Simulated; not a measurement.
Frequency calculation, with input and output: CClFGeN

- system: CClFGeN, multiplicity 2, SMILES N#[C][Ge]([F])[Cl]
- method: HF/STO-3G, UHF

The geometry was optimised with HF/STO-3G. Figures and captions count atoms from 1; the log counts them from 0 in places.

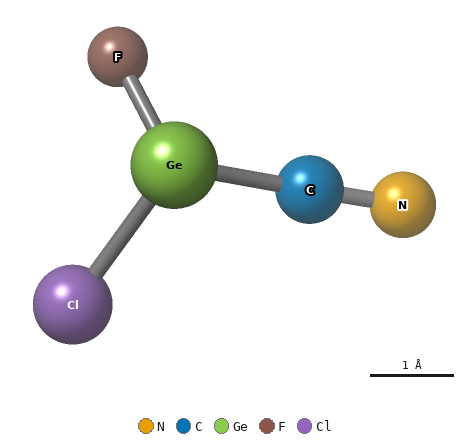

Figure 1. The structure as given in the input (ball-and-stick view, seen on its broad side). Sticks mark near contacts.

Input file
```yaml
basis:
  gaussian:
    orbitals: STO-3G
crystal:
  periodic: [false, false, false]
  atoms:
    - symbol: "N"
      position_ang: [1.177912, -1.304468, 1.534593]
    - symbol: C
      position_ang: [0.616578, -0.721473, 0.667806]
    - symbol: Ge
      position_ang: [-0.071799, 0.069676, -0.796923]
    - symbol: F
      position_ang: [-1.695105, -0.317620, -0.930430]
    - symbol: Cl
      position_ang: [0.022114, 2.200285, -0.516546]
magnetization:
  spin_polarized: true
  initial_magnetization: 1
hamiltonian:
  xc: hf
phonons:
  temperatures: {t_min: 298.15, t_max: 298.15, t_step: 1}
```

Machine: 1 thread of Arm Neoverse V1, 112 GiB of memory available, shared host.

Command:
```bash
dft run in.yaml --threads 1 --pin off --max-ram 3480MiB --events-out events.jsonl --progress --plain --runs-dir runs
```

Output
```
Functional definition: HF
  name "HF"
  exchange = exact_x
  correlation = 0
528 factors; integrals over basis functions are off by at most 8.8e-6 eV
mean field evaluation 1: about -73344.5037 eV, gradient 2.7e1 eV
mean field evaluation 2: about -73344.5370 eV, gradient 2.7e1 eV
mean field evaluation 4: about -73349.6026 eV, gradient 2.5e0 eV
mean field evaluation 8: about -73349.7261 eV, gradient 3.8e-1 eV
mean field evaluation 16: about -73349.8425 eV, gradient 1.3e-3 eV
mean field -73349.84254283 eV, -2695.5569951400 hartree, gradient 2.6e-5 eV, S^2 1.071185; 0 other end points of the search recorded, 0 dependent functions left out
the calculation of the forces begins
reference -73349.84254283 eV, -2695.5569951400 hartree; 36, 35 occupied and 6, 7 virtual orbitals, 528 factors
these checks for a lower state are left out or cut short: stability, starts, cluster_reference, orbital_swaps, neighbouring_geometries, increment
528 factors; integrals over basis functions are off by at most 8.8e-6 eV
mean field -73349.84250284 eV, -2695.5569936705 hartree, gradient 2.1e-6 eV, S^2 1.078693; 0 other end points of the search recorded, 0 dependent functions left out
[... from here on the field's lines of each further geometry are left out, up to the last ...]
the calculation of the forces begins
reference -73349.84253914 eV, -2695.5569950045 hartree; 36, 35 occupied and 6, 7 virtual orbitals, 528 factors
these checks for a lower state are left out or cut short: stability, starts, cluster_reference, orbital_swaps, neighbouring_geometries, increment
528 factors; integrals over basis functions are off by at most 8.8e-6 eV
mean field evaluation 288: about -73349.8425 eV, gradient 1.2e-5 eV
mean field -73349.84253885 eV, -2695.5569949938 hartree, gradient 2.1e-6 eV, S^2 1.071196; 0 other end points of the search recorded, 0 dependent functions left out
the calculation of the forces begins
reference -73349.84253885 eV, -2695.5569949938 hartree; 36, 35 occupied and 6, 7 virtual orbitals, 528 factors
Total energy: -73349.84254283 eV, -2695.5569951400 hartree
Atom 0 at     1.177912    -1.304468     1.534593 Å, force     0.000035    -0.000002     0.000128 eV/Å
Atom 1 at     0.616578    -0.721473     0.667806 Å, force    -0.000103     0.000250    -0.000227 eV/Å
Atom 2 at    -0.071799     0.069676    -0.796923 Å, force     0.000839     0.000280    -0.000014 eV/Å
Atom 3 at    -1.695105    -0.317620    -0.930430 Å, force    -0.000521     0.000243     0.000051 eV/Å
Atom 4 at     0.022114     2.200285    -0.516546 Å, force    -0.000250    -0.000771     0.000062 eV/Å
Dipole moment:    -0.016369    -0.316183    -0.539153 e Å
Vibrations: 118.74 165.22 220.78 393.80 417.31 474.08 499.65 726.22 1587.24 cm⁻¹, zero-point energy 0.285352 eV
```

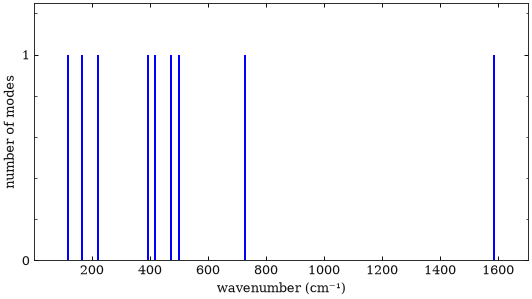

Figure 2. Harmonic vibrational wavenumbers from the force constants; neighbouring modes closer than 7 cm⁻¹ are counted in one stick. 9 modes from 119 to 1587 cm⁻¹, none imaginary.

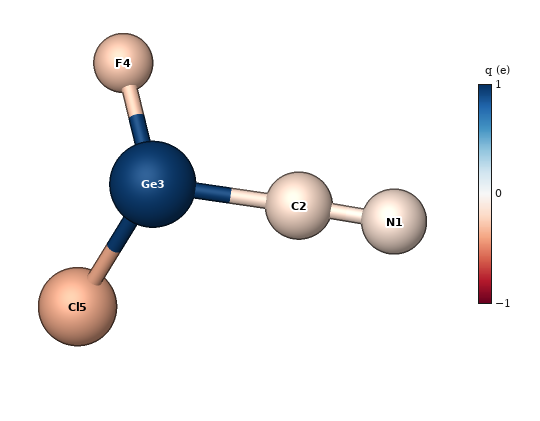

Figure 3. Mulliken charges, as the colour of each atom (ball-and-stick view, seen at a tilt; atoms are numbered from 1 in the order of the input). By element: N −0.14, C −0.18, Ge +0.95, F −0.27 and Cl −0.36 e.

Summary

- outcome: converged
- total energy: −2695.556995 hartree
- basis functions: 42
- largest force: 0.001 eV/Å
- ⟨S²⟩: 1.071
- zero-point energy: 0.010486 hartree
- dipole moment: 3.00 D
- wavenumbers, lowest and highest: 119 and 1587 cm⁻¹
- wall time: 31 s
- peak memory: 0.12 GiB

Notes

⟨S²⟩ is 1.07 against 0.75 for a pure state: the solution is spin-contaminated.
